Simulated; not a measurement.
C2H3N···H (doublet)

```xyz
7

H    -0.9115    0.5916   -0.2094
C     0.3335    0.3156    0.1108
C     0.4857   -1.0967    0.0613
N     0.5723   -2.2456    0.0109
H    -1.8053    0.8400   -0.4361
H     0.4248    0.7412    1.1071
H     0.9004    0.8539   -0.6448
```

A transition-state structure; geometry: PBE0-D4/def2-TZVP.

Level of theory: UKS PBE0-D4/def2-TZVPP.

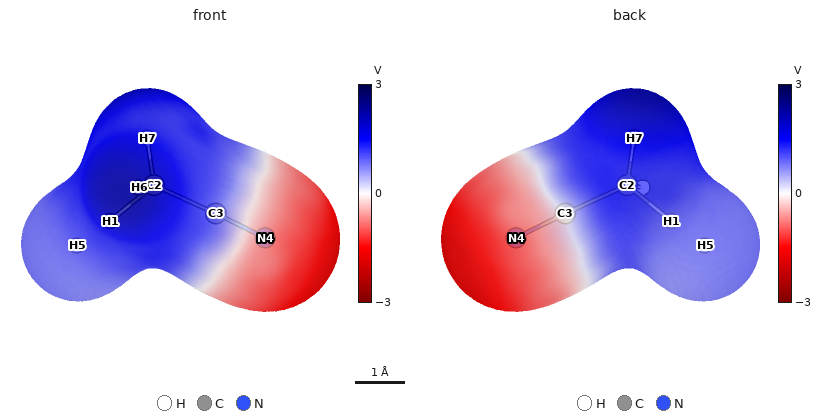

Figure 1. The electrostatic potential painted on the density surface at 0.004 e/bohr³, seen from the front and from behind; the colour scale runs from red (negative) to blue (positive).

Which sites attract a positive test charge, and which a negative one?

Answer. A positive charge is drawn to the negative regions and a negative charge to the positive ones. The most negative region (about −1.9 V) lies over N4, the most positive (about +2.3 V) over H6 and H7. N4 is a likely acceptor of a hydrogen bond.

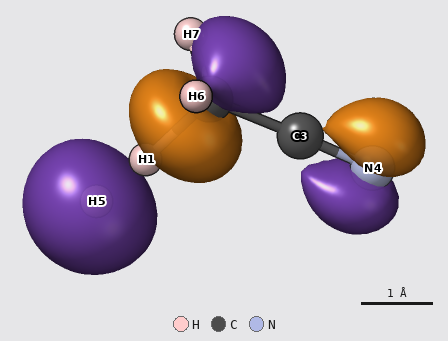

Figure 2. The HOMO (α) at ±0.15 Å⁻³ᐟ² (orange and purple are the two phases), seen at a tilt.

Describe this orbital and give its energy.

Answer. By Hirshfeld shares it lies mainly on H5 (about 35 %), C2 (about 30 %), N4 (about 15 %), H1 (about 10 %) and C3 (about 5 %). Its energy is −7.37 eV.

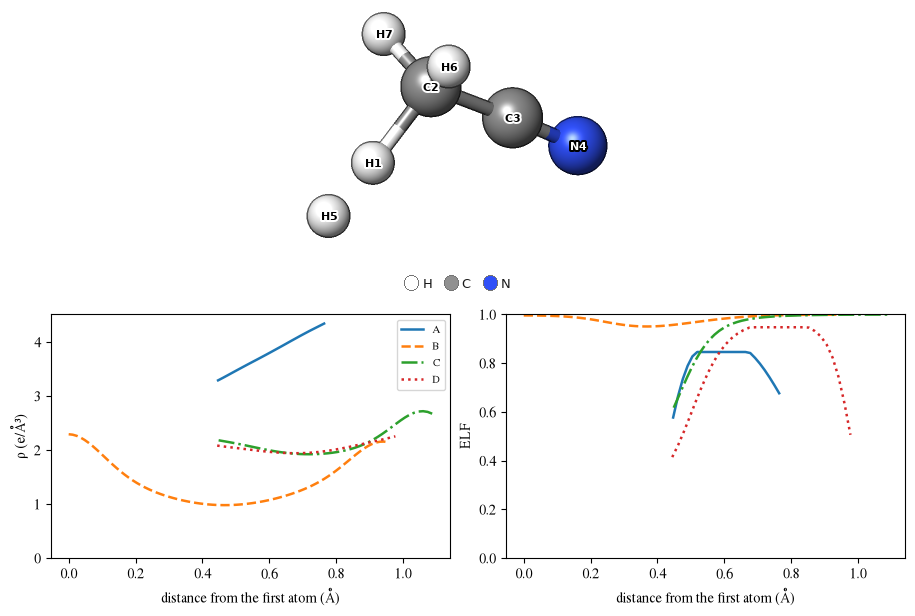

Figure 3. Electron density and electron localisation function along straight lines between neighbouring atoms. The curves leave out the atomic cores. The structure is drawn too.

Which curve belongs to which contact (C–C, C–H, C–N and H–H)? The first atom named is at distance zero.

Answer. Curve A: C–N (1.15 Å): the density is about 3.7 e/Å³ at the midpoint; the ELF peaks at about 0.85 between the atoms: a multiple bond. Curve B: H1···H5 (0.95 Å): the density falls to about 0.98 e/Å³ on the way; the ELF is about 0.95 at the midpoint. Curve C: C–H (1.09 Å): the density is about 2.1 e/Å³ at the midpoint; the ELF climbs to about 1 towards the hydrogen, as it does in any bond to H: a covalent bond by its length. Curve D: C–C (1.42 Å): the density is about 1.9 e/Å³ at the midpoint; the ELF peaks at about 0.95 between the atoms, as expected for localised, covalent bonding.

Timing: the PBE0-D4/def2-TZVPP run behind this (7 atoms in its input) needed 1.9 s (wall time) on 2 threads of Arm Neoverse V2. Command: `dft run in.yaml --threads 2 --pin off --events-out ev --progress --plain --max-ram 4352MiB`. The host was shared, and the program was a development build.
